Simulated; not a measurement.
## Stack of H-SiSi-H chair under honeycomb SnS, unshifted in a perpendicular field

Wanted: the out-of-plane response of the stack of H-SiSi-H chair under honeycomb SnS, unshifted. A positive field points along +c.

Program: an electronic-structure code. Level of theory: plane-wave DFT, PBEsol-D3(BJ), built-in PAW. Results are calculated unless marked as measured.

### Step 1. Starting point

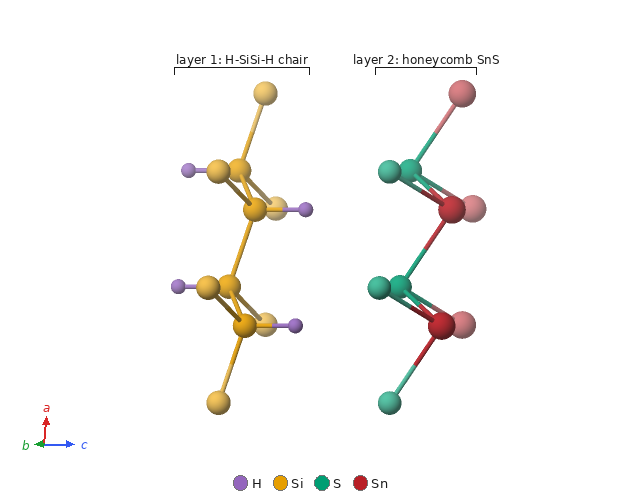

The starting structure, seen from the side, with the c axis across the page (hydrogen purple, silicon orange, sulfur teal, tin red). 2×1×1 cells are drawn. Some periodic images of atoms are drawn too.

The cell holds 6 atoms: 2 H, 2 Si, 1 S and 1 Sn. Its edges and angles: a = 3.707 Å, b = 3.706 Å, c = 25.690 Å, α = 90.0°, β = 90.0°, γ = 120.0°. Regions: layer 1: H-SiSi-H chair, 4 atoms (2 H and 2 Si); layer 2: honeycomb SnS, 2 atoms (1 S and 1 Sn). Vacuum lies along c.

### Step 2. Relaxing the slab

The starting cell is a guess, so the in-plane lattice and the atoms are relaxed first, with the slab cut off from its images along the normal. The program lengthens the vector along the normal by itself, so c and the volume that it reports differ from the typed ones.

input.yaml

```yaml
crystal:
  lattice:
    - [3.7065, 0.0, 0.0]
    - [-1.85325, 3.2099231591, 0.0]
    - [0.0, 0.0, 25.69]
  atoms:
    - { symbol: H, position: [0.6666666667, 0.3333333333, 0.350330868] }
    - { symbol: Si, position: [0.6666666667, 0.3333333333, 0.4056052939] }
    - { symbol: Si, position: [0.3333333333, 0.6666666667, 0.4344102764] }
    - { symbol: H, position: [0.3333333333, 0.6666666667, 0.4896847022] }
    - { symbol: S, position: [0.6666666667, 0.3333333333, 0.59283768] }
    - { symbol: Sn, position: [0.3333333333, 0.6666666667, 0.649669132] }
  periodic: [true, true, false]
kpoints:
  mp_grid: { grid: [12, 12, 1] }
hamiltonian:
  xc: pbesol
  dispersion: d3bj
scf:
  occupations: { method: fermi_dirac, width: 0.05 }
  convergence: { dr2_threshold: 1.0e-09 }
relax:
  f_tol: 0.004
  max_steps: 90
  cell: {}
output:
  write_potential: true
  write_density: true
  volumetric_format: npy
```

Run with:

```sh
> dft run input.yaml --threads 2 --pin off --max-ram 3072MiB --backend cpu --events-out ev --progress --plain --runs-dir out
```

Numbers of over 12 decimals in the logs are rounded to 6 here.

Log:

```text
Warning: crystal.periodic: the lattice vector that does not repeat stood 0.000° off the slab's normal, 25.690 Å along it as the deck builds it. The run solves the slab on a vector along the normal, 39.180 Å long, with every atom where it was (on the deck's vector they left 18.00 Å outside them, and the widest stretch free of ions among them is 2.65 Å). A fractional position that the run reports is one of the run's ce [...]
Warning: relax.cell: scf.convergence.dr2_threshold = 1e-9 eV is looser than the 1.91732433507e-10 eV advised for a relaxation that steers and ends on the stress (1e-10 eV for each atom of the cell: 6, times the square of relax.cell.stress_2d_tol = 0.05 N/m over 17.7 Å (the atoms' height at the walk's start and 5 Å past either face), 2.826e-2 GPa, over a crystal's default 0.05). What an SCF threshold leaves in a stress goes as its square root, and in the free energy as the threshold itself, and one threshold admits the most on a small cell: [figures from the program's tests cut] Set scf.convergence.dr2_threshold to 1.91732433507e-10 eV or tighter. [rest of the remark cut]
crystal.periodic: the lattice vector that does not repeat stood 0.000° off the slab's normal, 25.690 Å along it as the deck builds it. The run solves the slab on a vector along the normal, 39.180 Å long, with every atom where it was (on the deck's vector they left 18.00 Å outside them, and the widest stretch free of ions among them is 2.65 Å). A fractional position that the run reports is one of the run's cell, which [...]
Engine: dft, x86_64-unknown-linux-gnu
Pseudopotentials: kind: paw
Pseudopotential: H, paw, valence charge 1, recommended cutoff 420 eV (normal), H.paw
Pseudopotential: Si, paw, valence charge 4, recommended cutoff 420 eV (normal), Si.paw
Pseudopotential: S, paw, valence charge 6, recommended cutoff 420 eV (normal), S.paw
Pseudopotential: Sn, paw, valence charge 14, recommended cutoff 420 eV (normal), Sn.paw
Functional definition: PBEsol
  exchange = pbesol_x
  correlation = pbesol_c
Crystal: 6 atoms, lattice volume = 466.147 Å³
Basis set: ecut = 420 eV, 9143 PW (Γ), exchange–correlation on 50×50×540 points (8 copies of the dense FFT grid, shifted against one another)
Bands: 21, of which v1, the nominal top of the filled ones, is band 15 counted from 1 (14 counted from 0)
Symmetry: 6 space group operations
Space group: P3m1 (ITA 156), of the structure as read, at distance tolerance 7.8e-5 Å
k-points: 19 of 144 (time reversal used)
Non-local potential: H, projectors of the file, l = 0: 2, l = 1: 1
Non-local potential: Si, projectors of the file, l = 0: 2, l = 1: 2, l = 2: 2
Non-local potential: S, projectors of the file, l = 0: 2, l = 1: 2, l = 2: 2
Non-local potential: Sn, projectors of the file, l = 0: 2, l = 1: 2, l = 2: 2, l = 3: 2
PAW form: soft (Blöchl's): semilocal exchange-correlation on the pseudo side does not see the compensation charge
PAW frozen core: Si, regenerated for the run's functional, and the local potential with it (the file was generated under x = pbe(κ = 0.804, μ = 0.219515), c = pbe(β = 0.066725))
PAW frozen core: S, regenerated for the run's functional, and the local potential with it (the file was generated under x = pbe(κ = 0.804, μ = 0.219515), c = pbe(β = 0.066725))
PAW frozen core: Sn, regenerated for the run's functional, and the local potential with it (the file was generated under x = pbe(κ = 0.804, μ = 0.219515), c = pbe(β = 0.066725))
PAW one-centre angular grid: H, 110 points (default); XC on 64 Gauss nodes
PAW one-centre angular grid: Si, 110 points (default); XC on 64 Gauss nodes
PAW one-centre angular grid: S, 110 points (default); XC on 64 Gauss nodes
PAW one-centre angular grid: Sn, 590 points (default); XC on 64 Gauss nodes
Initial density: superposition of atomic densities (neutral atoms: chi_scale 0, normalization atom), corrected by the library's trained network
Initial wavefunctions: pseudopotential atomic-orbital guess
Functional: x = pbesol(κ = 0.804, μ = 0.123457), c = pbesol(β = 0.046)
SCF iter   1: F=—  HF=-8109.768395 eV  |F-HF|=—  |Δ(HF+E_count)|=         —  Δρ=2.83e-3  dr2=1.22e-1  ethr=1.77e-3  ⟨swp⟩=13.3  Hψ=3594  notcnv=0  defer=1
preconditioner: auto → Resta (q_TF=auto, 1.727 Å⁻¹)  ε∞=1.8  [insulator: Δε(μ)=1.098 eV  Ē_g=8.724 eV  σ=0.050 eV  W_gap=1.00  n_scr=20 (ndim 8)  ℏωp=7.7 eV  f_vac=0.715  D(μ)=0.00/eV (n_scr^D=0)  ε∞_Penn≈1.8  vacuum switching on, ρ_ref=5.5e-3 e/Å³]
SCF iter   2: F=—  HF=-8109.762331 eV  |F-HF|=—  |Δ(HF+E_count)|=   6.06e-3  Δρ=1.97e-3  dr2=1.39e-1  ethr=4.07e-4  ⟨swp⟩=3.9  Hψ=896  notcnv=0  defer=21
SCF iter   3: F=—  HF=-8109.744203 eV  |F-HF|=—  |Δ(HF+E_count)|=   1.81e-2  Δρ=8.21e-4  dr2=6.25e-3  ethr=4.07e-4  ⟨swp⟩=3.2  Hψ=579  notcnv=0  defer=22
SCF iter   4: F=—  HF=-8109.743504 eV  |F-HF|=—  |Δ(HF+E_count)|=   6.99e-4  Δρ=2.98e-4  dr2=1.45e-3  ethr=2.08e-5  ⟨swp⟩=3.7  Hψ=1060  notcnv=0  defer=20
SCF iter   5: F=—  HF=-8109.743404 eV  |F-HF|=—  |Δ(HF+E_count)|=   1.00e-4  Δρ=1.54e-4  dr2=2.18e-4  ethr=4.83e-6  ⟨swp⟩=2.4  Hψ=476  notcnv=0  defer=20
SCF iter   6: F=—  HF=-8109.743449 eV  |F-HF|=—  |Δ(HF+E_count)|=   4.58e-5  Δρ=6.97e-5  dr2=5.55e-5  ethr=7.25e-7  ⟨swp⟩=3.1  Hψ=748  notcnv=0  defer=20
SCF iter   7: F=—  HF=-8109.743496 eV  |F-HF|=—  |Δ(HF+E_count)|=   4.70e-5  Δρ=2.20e-5  dr2=3.56e-6  ethr=1.85e-7  ⟨swp⟩=2.9  Hψ=749  notcnv=0  defer=20
SCF iter   8: F=—  HF=-8109.743501 eV  |F-HF|=—  |Δ(HF+E_count)|=   4.27e-6  Δρ=4.03e-6  dr2=1.25e-7  ethr=1.19e-8  ⟨swp⟩=2.9  Hψ=755  notcnv=0  defer=20
SCF iter   9: F=—  HF=-8109.743508 eV  |F-HF|=—  |Δ(HF+E_count)|=   7.78e-6  Δρ=7.86e-7  dr2=7.21e-9  ethr=4.18e-10  ⟨swp⟩=2.8  Hψ=696  notcnv=0  defer=20
SCF iter  10: F=-8109.743508 eV  HF=-8109.743508 eV  |F-HF|=1.06e-10  |Δ(HF+E_count)|=   2.31e-9  Δρ=2.31e-7  dr2=5.30e-10  ethr=3.33e-12  ⟨swp⟩=11.5  Hψ=3026  notcnv=0
SCF 1 converged in 10 iterations: F = -8109.743508 eV  dr2 = 5.30e-10
  greatest PAW one-centre occupation: 0.992 electrons in one spin orbital (limit 2), on the Sn atom at site 5 (counted from 0), in its partial waves of l = 2
relax step   1: F+E_penalty+E_count = -8109.74350843 eV  Δ(F+E_penalty+E_count) = +0.000e0 eV  max|allowed force component| = 1.673e0 eV/Å  Δτ_max = 0.0000 Å  P = +2.727 N/m  Ω = 466.147 Å³  fix = [c, alpha, beta]  reactions: c +0.000 N/m  (10 SCF iters, accepted)
Crystal: 6 atoms, lattice volume = 474.361 Å³
Basis set: ecut = 420 eV, 9323 PW (Γ), exchange–correlation on 50×50×540 points (8 copies of the dense FFT grid, shifted against one another)
[...]
relax step   4: F+E_penalty+E_count = -8109.96206147 eV  Δ(F+E_penalty+E_count) = -7.104e-4 eV  max|allowed force component| = 1.465e-1 eV/Å  Δτ_max = 0.1773 Å  P = +0.220 N/m  Ω = 485.930 Å³  energy of the carried Pulay correction = -1.781e-3 eV  fix = [c, alpha, beta]  reactions: c +0.000 N/m  (11 SCF iters, accepted)
[...]
relax step   5: F+E_penalty+E_count = -8109.96581593 eV  Δ(F+E_penalty+E_count) = -3.754e-3 eV  max|allowed force component| = 6.931e-2 eV/Å  Δτ_max = 0.1104 Å  P = +0.042 N/m  Ω = 486.497 Å³  energy of the carried Pulay correction = -1.831e-3 eV  fix = [c, alpha, beta]  reactions: c +0.000 N/m  (11 SCF iters, accepted)
[...]
relax step   6: F+E_penalty+E_count = -8109.96643758 eV  Δ(F+E_penalty+E_count) = -6.217e-4 eV  max|allowed force component| = 2.855e-2 eV/Å  Δτ_max = 0.0250 Å  P = +0.020 N/m  Ω = 485.432 Å³  energy of the carried Pulay correction = -1.737e-3 eV  fix = [c, alpha, beta]  reactions: c +0.000 N/m  (9 SCF iters, accepted)
[...]
relax step   7: F+E_penalty+E_count = -8109.96647381 eV  Δ(F+E_penalty+E_count) = -3.622e-5 eV  max|allowed force component| = 1.449e-3 eV/Å  Δτ_max = 0.0061 Å  P = +0.006 N/m  Ω = 486.061 Å³  energy of the carried Pulay correction = -1.793e-3 eV  fix = [c, alpha, beta]  reactions: c +0.000 N/m  (8 SCF iters, accepted)
Basis set: ecut = 420 eV, 9503 PW (Γ), exchange–correlation on 54×54×540 points (8 copies of the dense FFT grid, shifted against one another)
Initial wavefunctions: pseudopotential atomic-orbital guess (no wavefunctions were taken with the density)
iter 1 solved again at ethr=2.89e-6 eV; its pass at ethr=3.10e-3 eV (dr2=8.68e-4 eV) is discarded
SCF iter   1: F=—  HF=-8109.967373 eV  |F-HF|=—  |Δ(HF+E_count)|=         —  Δρ=6.01e-5  dr2=9.59e-7  ethr=2.89e-6  ⟨swp⟩=4.1  Hψ=4764  notcnv=0
eigensolver tolerance schedule: the retry pair's looser diagonalisation over-reported the residual by 904.28 of it (diagonalisation noise at 5.45 of the residual, at the tolerance the schedule requests for it); recorded, not acted on — ethr = c·dr2/N_el stays at c = 1.0e-1
preconditioner: auto → Resta (q_TF=auto, 1.715 Å⁻¹)  ε∞=1.8  [insulator: Δε(μ)=0.632 eV  Ē_g=8.549 eV  σ=0.050 eV  W_gap=1.00  n_scr=20 (ndim 8)  ℏωp=7.5 eV  f_vac=0.730  D(μ)=0.00/eV (n_scr^D=0)  ε∞_Penn≈1.8  vacuum switching on, ρ_ref=5.3e-3 e/Å³]
SCF iter   2: F=—  HF=-8109.968105 eV  |F-HF|=—  |Δ(HF+E_count)|=   7.32e-4  Δρ=3.02e-5  dr2=2.68e-7  ethr=3.20e-9  ⟨swp⟩=4.1  Hψ=1180  notcnv=0
SCF iter   3: F=—  HF=-8109.968443 eV  |F-HF|=—  |Δ(HF+E_count)|=   3.38e-4  Δρ=7.20e-6  dr2=1.76e-7  ethr=8.93e-10  ⟨swp⟩=3.5  Hψ=909  notcnv=0
SCF iter   4: F=—  HF=-8109.968476 eV  |F-HF|=—  |Δ(HF+E_count)|=   3.25e-5  Δρ=2.78e-6  dr2=8.79e-8  ethr=5.87e-10  ⟨swp⟩=2.8  Hψ=673  notcnv=0
SCF iter   5: F=—  HF=-8109.968482 eV  |F-HF|=—  |Δ(HF+E_count)|=   5.80e-6  Δρ=8.18e-7  dr2=2.97e-9  ethr=2.93e-10  ⟨swp⟩=1.9  Hψ=432  notcnv=0
SCF iter   6: F=-8109.968483 eV  HF=-8109.968483 eV  |F-HF|=7.16e-8  |Δ(HF+E_count)|=   9.63e-7  Δρ=2.32e-7  dr2=3.83e-10  ethr=3.33e-12  ⟨swp⟩=17.9  Hψ=3674  notcnv=0
SCF 8 converged in 6 iterations: F = -8109.968483 eV  dr2 = 3.83e-10
relax step   8: F+E_penalty+E_count = -8109.96848259 eV  Δ(F+E_penalty+E_count) = -2.009e-3 eV  max|allowed force component| = 9.413e-4 eV/Å  Δτ_max = 0.0000 Å  P = +0.022 N/m  Ω = 486.061 Å³  fix = [c, alpha, beta]  reactions: c +0.000 N/m  stress off target by 2.16e-2 N/m on what of the cell is left free  SCF on the basis re-selected at this cell (its energy is not comparable with the rows above)  (6 SCF iters)
basis re-selected at this cell: Δ(F+E_penalty+E_count) = -2.009e-3 eV, ΔP = +0.016 N/m vs the last step (what re-selecting the basis moved, of the pressure what is left beyond the Pulay correction that the steps carried, after the strain that the cell walked since its last selection, with what the two solves' SCF thresholds leave and, on support functions, any second-order correction that the steps lacked; it is no measure of the basis error at this ecutwfc). The dense FFT grid was sized anew with the basis: this SCF ran on 27×27×270 points, the steps before it on 25×25×270, so part of this shift can come from that change (see relax.cell in the input reference). [rest of the remark cut]
WARN: The output density's exchange-correlation potential varies sharply where the density is thin. Do not read a vacuum level from v_tot or v_xc, or from such a field of the output density. On a cell that repeats whose density bears no net charge and no dipole along the vacuum's axis use v_es (v_loc + v_h of the components); under efield.dipole_correction with no amplitude use v_es + v_field, which holds any externa [...]
SCF converged after 6 iterations
Free energy (F): -8109.968483 eV
Harris-Foulkes:  -8109.968483 eV  (|F-HF|=7.16e-8)
Internal energy: -8109.968408 eV  (E = F + TS)
E sigma→0 (E₀):  -8109.968445 eV
Entropy (-TS):   -0.000075 eV (-0.012 meV/atom)
Fermi energy:    -4.176604 eV
--- Per-component energies (eV) ---
  E_band       = -459.556391
  E_kinetic    = 399.021652
  E_local      = -47837.121855  (includes V_loc(G=0)·N_el)
  E_nonlocal   = 54.075402
  E_hartree    = 23793.414488
  E_xc         = -601.159029
  E_vxc        = -298.964073  (∫ρ·V_xc dr)
  E_paw        = -5646.768638  (= ΣΔE_a)
  E_vpaw       = -363.396410  (= ΣTr[D̂ρ^β])
  E_aug_tail   = -0.002327  (compensation charges beyond the density's cutoff)
  E_ewald      = 21728.918018
  E_disp       = -0.756030  (pairwise vdW)
  E_core_change = 0.409910  (= ΣΔE_core)
  E_smearing   = -0.000075  (= −TS)
  E_closure    = 0.000000  (closes the sum)
  Σ components = -8109.968483   (vs F -8109.968483, Δ=0.00e0)
--- Forces (eV/Å), atoms counted from 1 ---
  atom   1  H     -0.00000000    -0.00000000     0.00040198
  atom   2  Si     0.00000000     0.00000000    -0.00063703
  atom   3  Si     0.00000000    -0.00000000     0.00013284
  atom   4  H      0.00000000     0.00000000     0.00093959
  atom   5  S     -0.00000000    -0.00000000    -0.00032228
  atom   6  Sn     0.00000000    -0.00000000    -0.00052564
  max |Σ_I F_I| component: 1.05e-5 eV/Å
--- 2D stress c σ (N/m, compression-positive) ---
        0.021555      -0.000000      -0.000000
        0.000000       0.021555      -0.000000
       -0.000000      -0.000000       0.000000
  P = ½ c Tr σ = 0.0216 N/m
--- Band table (eV; the first three rows and the last of 19) ---
  k-point 0: bands = [... 11 lower, -6.7330, -5.8338, -4.4644, -4.4644, -3.5238, -2.0085, -0.8684, -0.8684, ... 2 higher]
  k-point 1: bands = [... 11 lower, -6.8196, -5.8636, -5.0946, -4.6345, -3.2113, -1.6374, -1.2016, -0.7890, ... 2 higher]
  k-point 2: bands = [... 11 lower, -7.0399, -6.3637, -5.7994, -5.0137, -2.8701, -1.7153, -1.5700, -0.6455, ... 2 higher]
  k-point 18: bands = [... 11 lower, -8.1656, -7.8886, -7.5656, -6.2795, -3.6096, -1.9428, -0.8485, -0.5289, ... 2 higher]
  the weakly bound empty levels are not read free of the cell's end (no_gap_told)
--- Relaxed structure (7 steps of the walk, 7 accepted, 1 SCFs on fresh bases) ---
  F+E_penalty+E_count = -8109.96848259 eV   max|allowed force component| = 9.413e-4 eV/Å   (the final SCF, on the basis selected at the relaxed cell)
  cell:  # Å, volume = 486.0613 Å³
    - [3.784844, 2.8993105860115163e-18, 0]
    - [-1.892422, 3.277771, 0]
    - [0, 0, 39.18000000432]
  atoms:
    - { symbol: H, position: [0.666667, 0.333333, 0.233004] }
    - { symbol: Si, position: [0.666667, 0.333333, 0.271391] }
    - { symbol: Si, position: [0.333333, 0.666667, 0.290564] }
    - { symbol: H, position: [0.333333, 0.666667, 0.328909] }
    - { symbol: S, position: [0.666667, 0.333333, 0.378056] }
    - { symbol: Sn, position: [0.333333, 0.666667, 0.414360] }
```

Wall time 7.3 min (2 threads of AMD EPYC 7R43, shared host); peak memory 0.78 GiB.

Relaxation path:

| step | energy less that of the first step (eV) | largest force component (eV/Å) | volume (Å³) |
| --- | --- | --- | --- |
| 1 | 0.0000 | 1.6734 | 466.15 |
| 2 | -0.1758 | 0.5819 | 474.36 |
| 3 | -0.2178 | 0.2020 | 481.51 |
| 4 | -0.2186 | 0.1465 | 485.93 |
| 5 | -0.2223 | 0.0693 | 486.50 |
| 6 | -0.2229 | 0.0286 | 485.43 |
| 7 | -0.2230 | 0.0014 | 486.06 |
| 8* | -0.2250 | 0.0009 | 486.06 |

Relaxation steps marked * repeat the geometry before them on a plane-wave basis chosen anew for their cell, so energy and pressure can jump there.

Forces are held to the 6 operations that the run works with; a distortion that breaks them can't arise in this run.

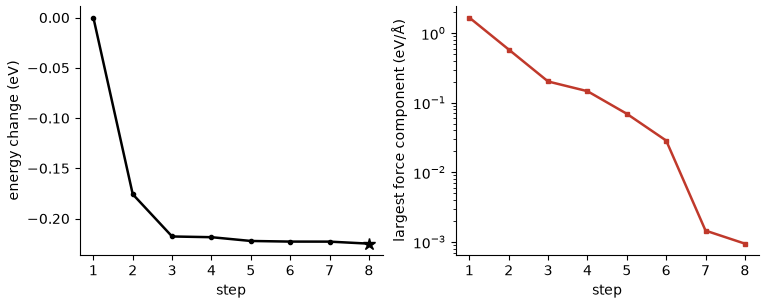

Energy and largest force along the relaxation. Stars mark steps on a basis chosen anew.

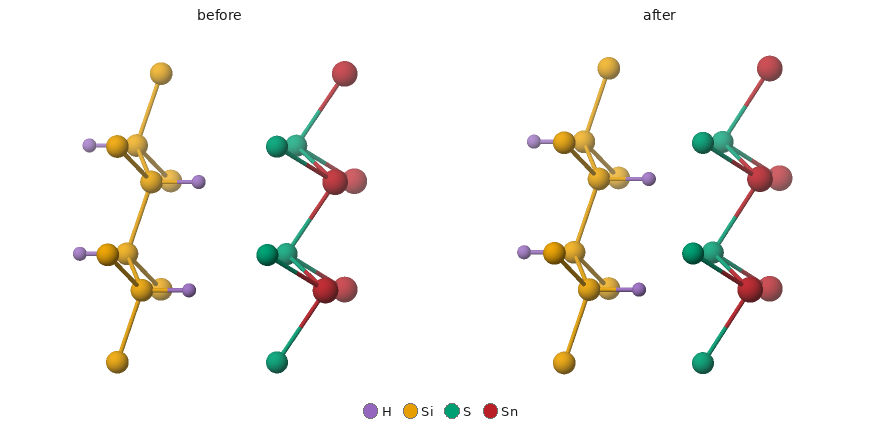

The structure before and after the relaxation, drawn at the same scale.

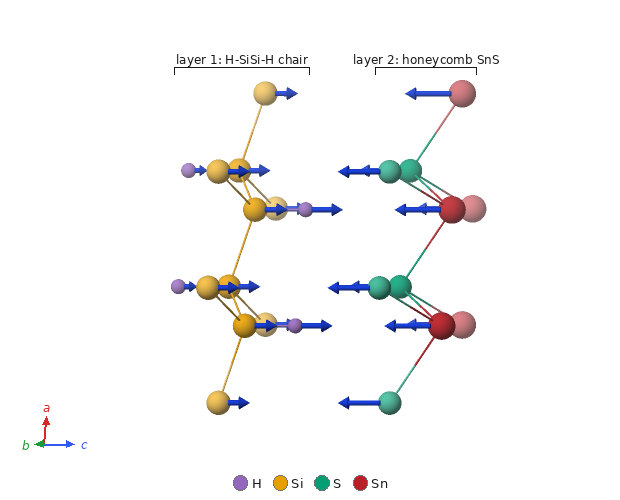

Displacements in the relaxation, exaggerated, measured against the changing cell; the longest in the cell stands for 0.46 Å. 2×1×1 cells are drawn. Some periodic images of atoms are drawn too.

| cell as run | before | after | change |
| --- | --- | --- | --- |
| a (Å) | 3.707 | 3.785 | +2.1 % |
| b (Å) | 3.706 | 3.785 | +2.1 % |

The atoms that moved most (Å, along periodic axes as changes of fractional coordinates times the final cell, across vacuum about the mean position):

| atom | dx | dy | dz | length |
| --- | --- | --- | --- | --- |
| Sn6 | 0.000 | 0.000 | -0.455 | 0.455 |
| S5 | 0.000 | 0.000 | -0.418 | 0.418 |
| H4 | 0.000 | 0.000 | 0.307 | 0.307 |
| Si3 | 0.000 | 0.000 | 0.224 | 0.224 |
| Si2 | 0.000 | 0.000 | 0.213 | 0.213 |
| H1 | 0.000 | 0.000 | 0.129 | 0.129 |

Final coordinates:

```xyz
6
Lattice="3.7848 0.0000 0.0000 -1.8924 3.2778 0.0000 0.0000 0.0000 39.1800" Properties=species:S:1:pos:R:3
H     1.8924    1.0926    9.1291
Si    1.8924    1.0926   10.6331
Si    0.0000    2.1852   11.3843
H     0.0000    2.1852   12.8866
S     1.8924    1.0926   14.8122
Sn    0.0000    2.1852   16.2346
```

The lattice constant a goes from 3.707 to 3.785 Å.

(Part 1 of 3 ends here.)

[Logs are printed without paths, hosts, clocks, repeated set-up lines and the standing remarks that a program may print on its own settings, such as how far it seeks lower states.]

[Hosts, paths, dates, database ids (printed as entryN), source tags and the programs' standing remarks are cut or masked in the printed files.]

[Maps of the electrostatic potential energy from the program leave out the sawtooth potential of an applied field or a dipole correction, so their vacuum need not be flat; planar profiles and work functions include it.]
